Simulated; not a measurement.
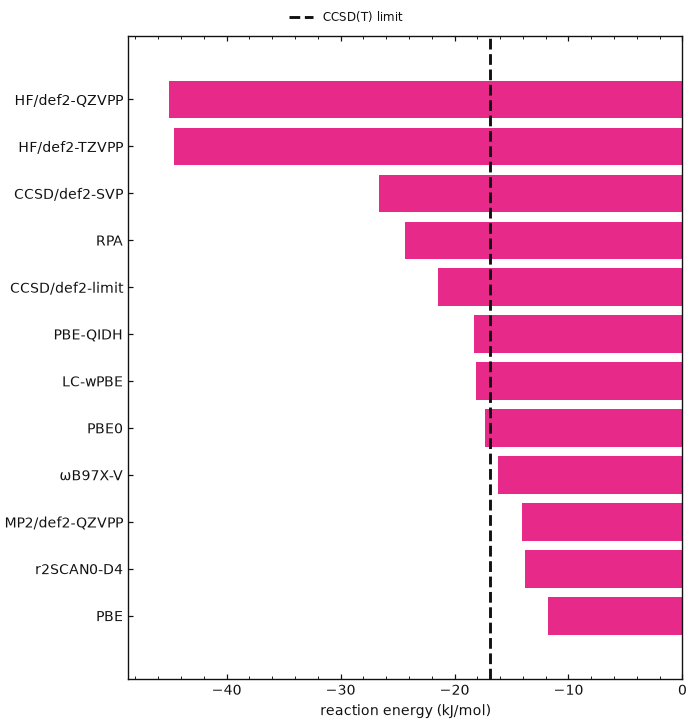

Electronic reaction energy of CH₃BFI (FCBI) + H₂ ([H][H]) → BH₂I (BI) + CH₃F (CF) (SMILES in brackets) at several levels (functionals in def2-TZVPP unless a basis is named), isolated molecules at PBE0-D4 triple-zeta geometries, minima by their frequencies, no zero-point or thermal terms. The line is frozen-core CCSD(T) at the basis limit (MP2 extrapolated from triple and quadruple zeta, plus CCSD(T) less MP2 in a smaller set). RPA and PBE-QIDH hold a correlation term that converges slowly with the basis, so part of the distance to the limit is basis error. No dispersion term is added to PBE-QIDH, LC-wPBE, PBE0 and PBE. The distance of CCSD/def2-SVP and MP2/def2-QZVPP to the limit includes basis error. Core potentials past Kr.

Question: What range do the values span, the line included?

Answer: From −45.0 kJ/mol (HF/def2-QZVPP) to −11.8 kJ/mol (PBE).

Question: Which level comes closest to the line (CCSD(T) limit), and which misses most?

Answer: Closest PBE0 (−17.3 kJ/mol), against −16.9 kJ/mol; farthest HF/def2-QZVPP (−45.0 kJ/mol).

Known limits of this run: outer-core shells are correlated without core-valence functions, which makes the correlated values less sure; spin-orbit coupling is left out, and with I it can shift these values; one conformer of each flexible molecule.
